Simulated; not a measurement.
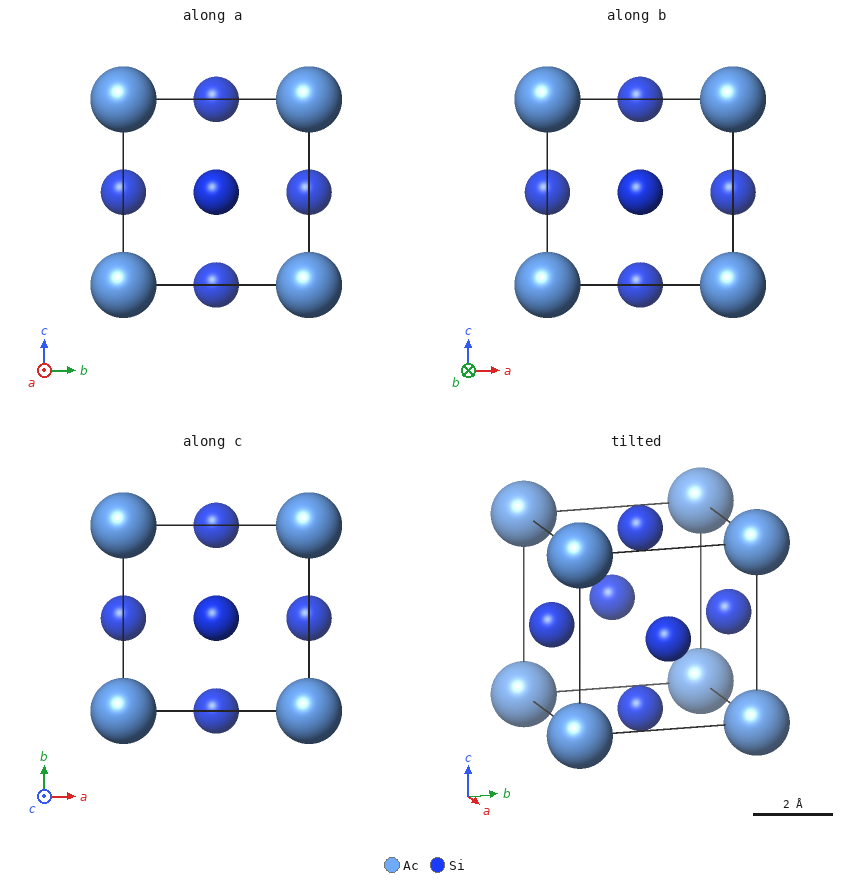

The image is a spheres-only drawing of a crystal, viewed along the a axis, along the b axis, along the c axis and slightly off an axis. The parallelepiped is the conventional unit cell.

Lattice parameters: a = 4.742 Å, b = 4.742 Å, c = 4.742 Å, α = 90.00°, β = 90.00°, γ = 90.00°.

**Express the structure as a table of Wyckoff sites.**

Space group Pm-3m (No. 221).
| atom | site | x | y | z |
| --- | --- | --- | --- | --- |
| Ac | 1a | 0.0000 | 0.0000 | 0.0000 |
| Si | 3c | 0.0000 | 0.5000 | 0.5000 |

Source of the structure: a structure type filled with these elements by a generator (whether the compound takes this form wasn't checked). Earlier steps of the study may have refined or changed the cell and positions. An electronic-structure calculation with the program was run on it.

At this level of theory the cell isn't at rest (stretched, at -9 GPa), so its distances can differ from those at equilibrium, the more so the softer the solid.

Time and hardware: the PBE single point behind this (4 atoms in its input) took 2.4 s on 2 threads (processor not recorded). Command: `dft run input.yaml --threads 2 --pin off --max-ram 3072MiB --backend cpu --events-out ev --progress --plain --runs-dir out`. The program was a development build.
